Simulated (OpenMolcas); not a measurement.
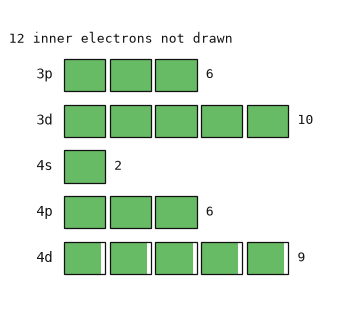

The outer shells of the leading configuration of the lowest level: a box for each of the 2l + 1 orbitals, shaded by the share of the shell that is filled, with the electron count at the right.

## Multiconfigurational calculation for Ag²⁺ complex

Ag²⁺ with 6 ligands (CN; octahedron, 2.44 Å), neutralised by 6 outer point charges of +0.67 e, whose field is part of the energies. Computed at this level: state-averaged SS-CASPT2, IPEA shift 0.25, imaginary shift 0.1 hartree, closed shells 4s 4p of the metal and the valence shells of the ligands correlated, active space 9 electrons in the shell 4d, basis ANO-RCC-VTZP on the metal and ANO-RCC-VDZP on the ligands, DKH2 scalar Hamiltonian, spin-orbit coupling by RASSI with atomic mean-field integrals (OpenMolcas).

### Summary

```tsv
quantity	value
outcome	converged
energy of the lowest spin-free term	−5869.45186 hartree
energy of the lowest spin-orbit level	−5869.45288 hartree
CASPT2 correlation energy	−2.3545 hartree
largest spread among components of a term	8.6 cm⁻¹
lowest reference weight	0.560
hardware	1 thread of Arm Neoverse V2, 24 GiB of memory available, shared host
wall time	70 s
peak memory	0.4 GiB
```

### Notes

Limits: orbital doublet at a regular site, Jahn-Teller distortion not allowed for; covalent bonds, ligand orbitals missing from the active space; distances are set from ionic radii, not optimised.

### Input
```
&GATEWAY
Coord
13

Ag 0.0 0.0 0.0
C 2.440000 0.000000 0.000000
N 3.600000 0.000000 0.000000
C 0.000000 2.440000 0.000000
N 0.000000 3.600000 0.000000
C -2.440000 0.000000 0.000000
N -3.600000 0.000000 0.000000
C 0.000000 -2.440000 0.000000
N 0.000000 -3.600000 0.000000
C 0.000000 0.000000 2.440000
N 0.000000 0.000000 3.600000
C 0.000000 0.000000 -2.440000
N 0.000000 0.000000 -3.600000
Basis=Ag.ANO-RCC-VTZP,C.ANO-RCC-VDZP,N.ANO-RCC-VDZP
Group=XYZ
NoMove
AngMom=0.0 0.0 0.0
AMFI
RICD
XField
3 Angstrom 0
6.400000 0.000000 0.000000 0.666667
0.000000 6.400000 0.000000 0.666667
0.000000 0.000000 6.400000 0.666667
&SEWARD
&RASSCF
FileOrb=start.orb
Symmetry=1
Spin=2
nActEl=9 0 0
Inactive=30 30
Ras2=5 0
CIRoot=5 5 1
SDav=5
CIMx=300
Iter=150 100
PrWF=0.3
OrbListing=Nothing
MaxOrb=0
LevShft=1.0
>>> COPY $Project.JobIph JOB001
&RASSI
NrOfJobIphs=1 5
1 2 3 4 5
IphNames
JOB001
EJob
SpinOrbit
DIPRint=1.0
SOCoupling=1000.0
Subsets=2
Property=9
'ANGMOM' 1 'ANGMOM' 2 'ANGMOM' 3 'MLTPL  1' 1 'MLTPL  1' 2 'MLTPL  1' 3
'AMFI' 1 'AMFI' 2 'AMFI' 3
SOProperty=3
'ANGMOM' 1 'ANGMOM' 2 'ANGMOM' 3
>>> COPY JOB001 $Project.JobIph
&CASPT2
Multistate=5 1 2 3 4 5
NoMult
Frozen=14 12
IPEA=0.25
Imaginary=0.1
MaxIter=60
WThr=0.0 0.3 0.05
PrWF=0.5
NoMix
```

The file start.orb holds starting orbitals from an earlier step. A driver script formed the levels outside the program, from RASSI's spin-orbit matrix and the CASPT2 energies (for multi-state variants, the effective Hamiltonian), averaged over the components of each term or state. The log and the time are those of the CASPT2 step.

Launched with:
```bash
OMP_NUM_THREADS=1 MOLCAS_MEM=2457 MOLCAS_PROJECT=a pymolcas a.inp > a.log  # once for each step of the input, in one work folder
```

### Log (extracts)
```
--- CASPT2 ---
Orbital specifications:
      -----------------------

      Symmetry species                           1   2
                                                ag  au
      Frozen orbitals                           14  12
      Inactive orbitals                         16  18
      Active orbitals                            5   0
      Secondary orbitals                        85  86
      Deleted orbitals                           0   0
      Number of basis functions                120 116
Type of calculation                        SS-CASPT2
      Fock operator                              state-specific
      IPEA shift                                 0.25
      Real shift                                 0.00
      Imaginary shift                            0.10
      The input orbitals will be transformed to quasi-canonical
Reference energy:       -5867.0974019292
      E2 (Non-variational):      -2.3510599777
      Shift correction:          -0.0034196483
      E2 (Variational):          -2.3544796259
      Total energy:           -5869.4518815552
      Residual norm:              0.0000005411
      Reference weight:           0.56038
      Contributions to the CASPT2 correlation energy
      Active & Virtual Only:         -0.2228265674
      One Inactive Excited:          -0.3108502641
      Two Inactive Excited:          -1.8173831462
Reference energy:       -5867.0974019292
      E2 (Non-variational):      -2.3510218456
      Shift correction:          -0.0034184391
      E2 (Variational):          -2.3544402847
      Total energy:           -5869.4518422139
      Residual norm:              0.0000007090
      Reference weight:           0.56040
      Contributions to the CASPT2 correlation energy
      Active & Virtual Only:         -0.2227877452
      One Inactive Excited:          -0.3108520761
      Two Inactive Excited:          -1.8173820243
::    CASPT2 Root  1     Total energy:  -5869.45188156
::    CASPT2 Root  2     Total energy:  -5869.45184221
::    CASPT2 Root  3     Total energy:  -5869.37156525
::    CASPT2 Root  4     Total energy:  -5869.37156525
::    CASPT2 Root  5     Total energy:  -5869.37153776
```

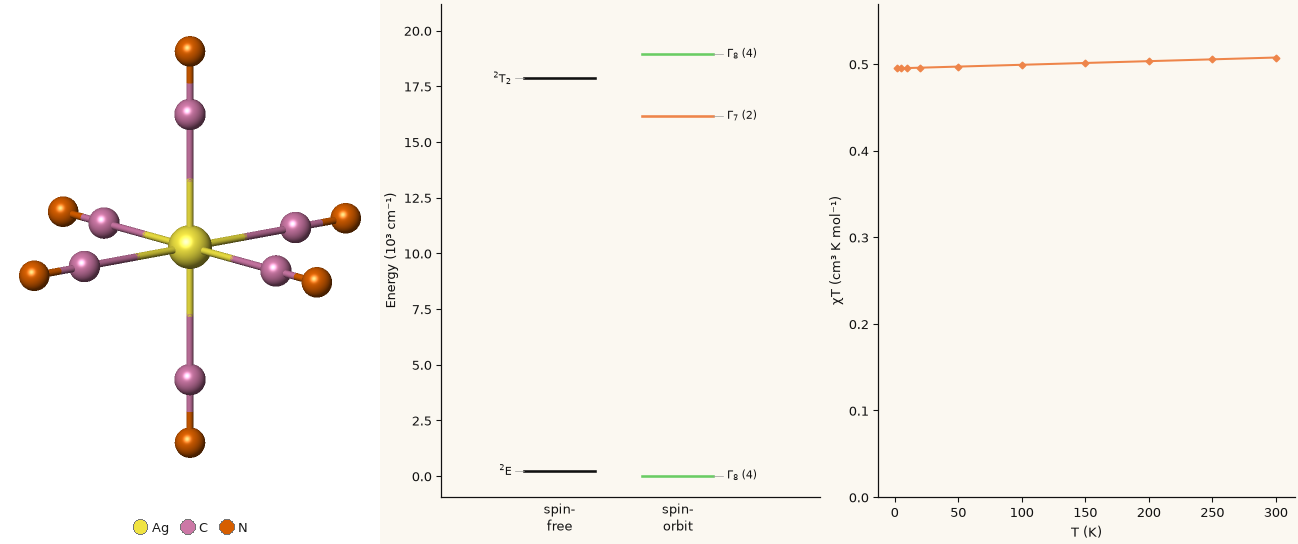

Ag²⁺ (4d⁹) with 6 ligands, CN⁻ (bound by C), at 2.44 Å (arrangement: octahedron, Oh), neutralised by outer point charges of +0.67 e, and its levels and susceptibility. Labels give the representation in O, Td, D4 or D3 as the site allows (double group for half-integer spin) where it could be assigned and, in brackets, the degeneracy; spin-free states, where drawn, share the zero of the spin-orbit levels. Powder susceptibility by Van Vleck's formula. The ground level is Γ₈, 4-fold degenerate, 100 % from states of spin multiplicity 2. The next level lies at 16,100 cm⁻¹ (Γ₇). The lowest spin-free state is ²E; of the same spin there follows at 17,600 cm⁻¹ (²T₂) above it. A ligand-field fit to the spin-free states gives |10Dq| = 17,600 cm⁻¹. χT is 0.495 cm³ K mol⁻¹ at 2 K and 0.507 at 300 K, an effective moment of 2.01 μB.
